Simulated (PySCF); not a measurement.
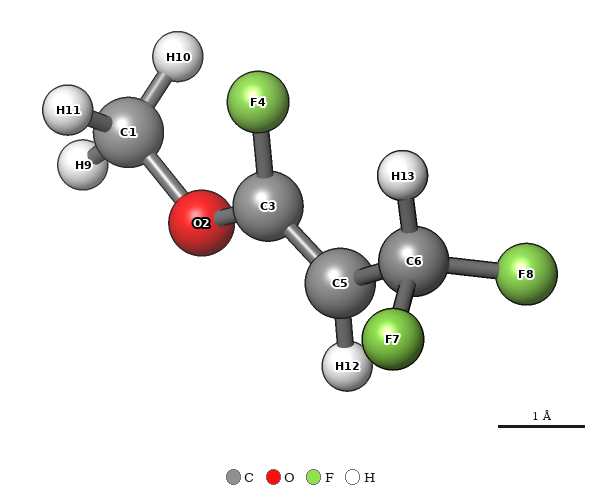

*The structure as given in the input (ball-and-stick view, seen at a tilt; atoms are numbered from 1 in the order of the input).*

**NMR shielding calculation of C4H5F3O**

System: C4H5F3O.
Method: GIAO WP04/pcSseg-1 NMR shielding, non-relativistic, gas phase (PySCF 2.14.0).

The geometry comes from this level: GFN2-xTB. It belongs to a series of runs on one base structure; here: WP04/pcSseg-1; grid level 4; guess vsap. Figures and captions count atoms from 1; the log counts them from 0 in places.

Input file
```
{"job": {"kind": "nmr", "xc": "WP04", "basis": "pcSseg-1", "pop": false, "scf": {"guess": "vsap"}, "grid": 4}, "charge": 0, "multiplicity": 1}
C      2.467279    -0.336789    -0.369280
O      1.286038     0.410808    -0.628628
C      0.159359     0.017276    -0.055305
F      0.270910    -1.076303     0.724072
C     -1.015107     0.623414    -0.207695
C     -2.264167     0.152672     0.452314
F     -2.799664     1.128170     1.234549
F     -3.223610    -0.134702    -0.468295
H      3.253565     0.159590    -0.932138
H      2.361304    -1.369572    -0.709429
H      2.710792    -0.329590     0.695706
H     -1.087161     1.495785    -0.832932
H     -2.123925    -0.740272     1.079332
```

The first line tells a small driver script what to run in PySCF; the rest is the geometry in Å.

Launched with:
```bash
OMP_NUM_THREADS=1 python <driver script> task.json out
```

What the program printed
```
final grid: 307744 points
cycle   1  E = -539.4529322957  dE =  1.976e-01  |g| = 2.033e+00  |ddm| = 3.044e+00
cycle   2  E = -537.4404746093  dE =  2.012e+00  |g| = 4.104e+00  |ddm| = 3.864e+00
cycle   3  E = -540.3039143866  dE = -2.863e+00  |g| = 6.860e-01  |ddm| = 2.499e+00
cycle   4  E = -540.3772393392  dE = -7.332e-02  |g| = 2.994e-01  |ddm| = 5.718e-01
cycle   5  E = -540.3882429977  dE = -1.100e-02  |g| = 1.211e-01  |ddm| = 2.151e-01
cycle   6  E = -540.3911172323  dE = -2.874e-03  |g| = 2.637e-02  |ddm| = 9.424e-02
cycle   7  E = -540.3912520348  dE = -1.348e-04  |g| = 9.851e-03  |ddm| = 2.270e-02
cycle   8  E = -540.3912693785  dE = -1.734e-05  |g| = 2.078e-03  |ddm| = 6.513e-03
cycle   9  E = -540.3912702493  dE = -8.707e-07  |g| = 4.963e-04  |ddm| = 1.550e-03
cycle  10  E = -540.3912703075  dE = -5.826e-08  |g| = 1.037e-04  |ddm| = 4.546e-04
cycle  11  E = -540.3912703092  dE = -1.641e-09  |g| = 4.730e-05  |ddm| = 9.111e-05
cycle  12  E = -540.3912703096  dE = -4.059e-10  |g| = 1.055e-05  |ddm| = 2.972e-05
converged SCF energy = -540.3912703096

GIAO shielding tensors (ppm)
atom      isotropic    diamagn.    paramagn.     s11        s22        s33       span
  0 C      116.876     243.468    -126.593     88.999     94.748    166.881     77.883
  1 O      213.126     399.723    -186.598    145.276    219.460    274.642    129.366
  2 C        1.363     255.671    -254.308    -85.153     44.175     45.068    130.221
  3 F      273.059     480.964    -207.905    195.322    311.836    312.019    116.697
  4 C       90.345     256.671    -166.325     29.451    104.418    137.168    107.717
  5 C       52.330     243.493    -191.164     28.443     52.247     76.298     47.855
  6 F      294.916     472.099    -177.183    176.207    344.968    363.573    187.366
  7 F      294.694     472.108    -177.414    175.847    344.879    363.356    187.509
  8 H       28.193      27.359       0.833     24.714     26.290     33.574      8.860
  9 H       28.052      29.186      -1.134     24.586     26.116     33.455      8.868
 10 H       28.054      29.196      -1.141     24.590     26.116     33.457      8.867
 11 H       27.522      31.570      -4.047     24.679     27.501     30.387      5.707
 12 H       25.305      29.313      -4.008     23.287     25.071     27.556      4.269
```

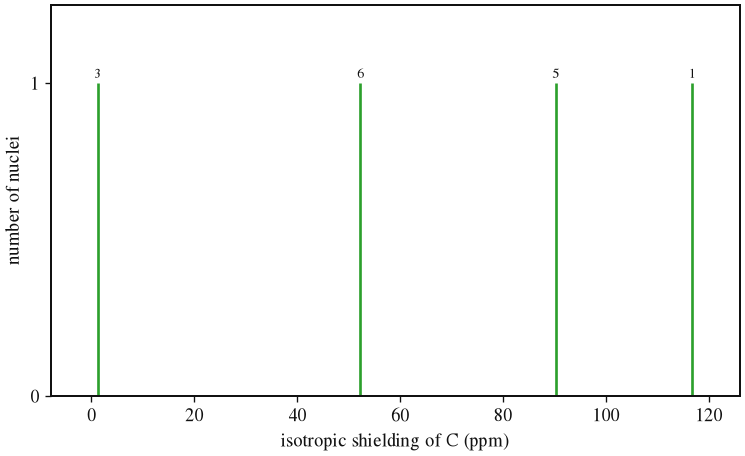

*Isotropic shieldings of the carbon nuclei in this fixed geometry, labelled by atom number; shielding grows to the right, so chemical shift grows to the left.*

The least shielded is C3 (1.4 ppm), the most shielded C1 (116.9 ppm).

Results in brief

```csv
quantity,value
outcome,converged
total energy,−540.391270 hartree
HOMO,−8.48 eV
LUMO,−2.12 eV
dipole moment,4.49 D
"isotropic shielding, C",1.4 to 116.9 ppm
"isotropic shielding, O",213.1 ppm
"isotropic shielding, F",273.1 to 294.9 ppm
"isotropic shielding, H",25.3 to 28.2 ppm
hardware,"1 CPU thread, shared host"
wall time,1.7 min
peak memory,0.74 GiB
```

Settings chosen away from the usual ones: WP04/pcSseg-1; grid level 4; guess vsap.

Hardware: one thread of Intel Xeon Platinum 8259CL. The machine was shared with other jobs.
